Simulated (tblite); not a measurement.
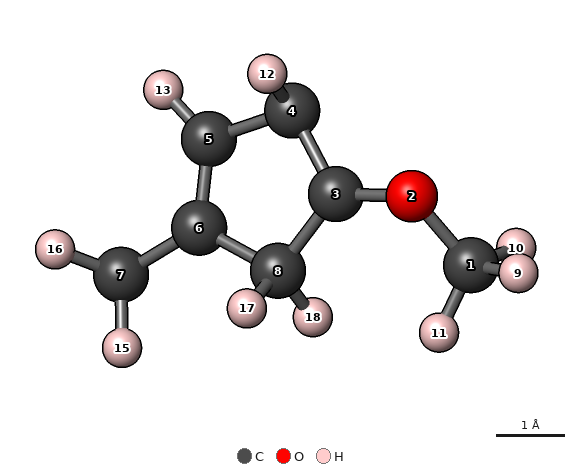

This is the input geometry for a relaxation of C7H10O (charge +1, multiplicity 2). The picture is a ball-and-stick view, seen from a free direction.

The calculation used GFN2-xTB geometry optimisation, gas phase (tblite 0.8.0).

```xyz
18

C     2.9953    0.3172    0.4494
O     2.3045   -0.5059   -0.4134
C     0.9593   -0.5404   -0.2395
C     0.1154   -1.7604   -0.3617
C    -1.2989   -1.3321   -0.1609
C    -1.3763   -0.0289    0.0613
C    -2.6733    0.6751    0.2822
C     0.0159    0.5845    0.0678
H     4.0157    0.5118    0.0161
H     3.1976   -0.1918    1.4384
H     2.5469    1.3271    0.5858
H     0.1734   -2.0607   -1.4415
H    -2.1310   -2.0431   -0.2188
H    -3.1445    0.3541    1.2362
H    -2.5223    1.7750    0.3342
H    -3.3952    0.5110   -0.5490
H     0.0058    1.3595   -0.7551
H     0.2028    1.0543    1.0321
```

Question: What does the optimiser find from here?

Answer: Over 120 geometry steps the energy falls by 51.9 kcal/mol. The atom that moves furthest after the best rigid fit is H10 (0.96 Å). Largest moves by element: H 0.96 Å, C 0.36 Å, O 0.31 Å. Some distances before and after: C3–C4 1.488 → 1.403 Å, O2–C3 1.357 → 1.291 Å, C5–C6 1.324 → 1.387 Å, C4–H12 1.122 → 1.074 Å. Bond angles that change, for instance: C5–C4–H12 104.8° → 126.3°, C3–C4–H12 105.6° → 124.6°, C6–C8–H17 105.4° → 111.4°. Among other motions, torsion angles change about O2–C3 by about 40°.

The structure at the end:

```xyz
18

C     2.9359    0.4348    0.3155
O     2.1604   -0.6467   -0.1729
C     0.8701   -0.6014   -0.1807
C     0.0597   -1.6439   -0.6536
C    -1.2811   -1.2767   -0.5210
C    -1.3855   -0.0098    0.0333
C    -2.6106    0.7183    0.3520
C    -0.0078    0.5199    0.2883
H     3.9758    0.1311    0.2092
H     2.7183    0.6321    1.3681
H     2.7578    1.3420   -0.2669
H     0.4281   -2.5710   -1.0520
H    -2.1130   -1.8936   -0.8092
H    -2.9987    0.3780    1.3189
H    -2.4426    1.7899    0.4298
H    -3.3954    0.5037   -0.3727
H     0.1743    1.4443   -0.2683
H     0.1454    0.7554    1.3457
```

After the run, drawn alike:

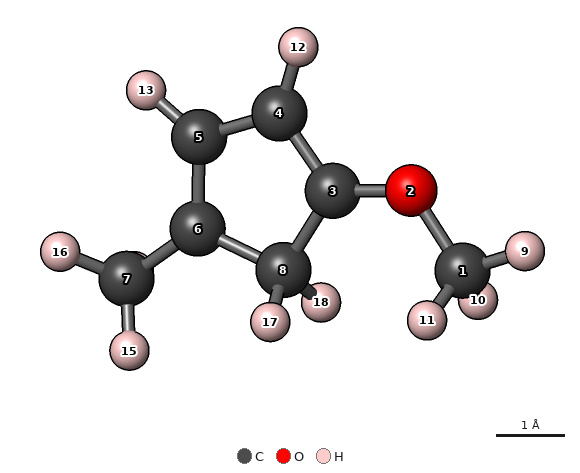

Cost: the GFN2-xTB geometry optimisation behind this (18 atoms in its input) took 0.64 s of wall time on one thread of Arm Neoverse V2, with a peak memory of 0.18 GiB. The host was shared, so the time is rough.
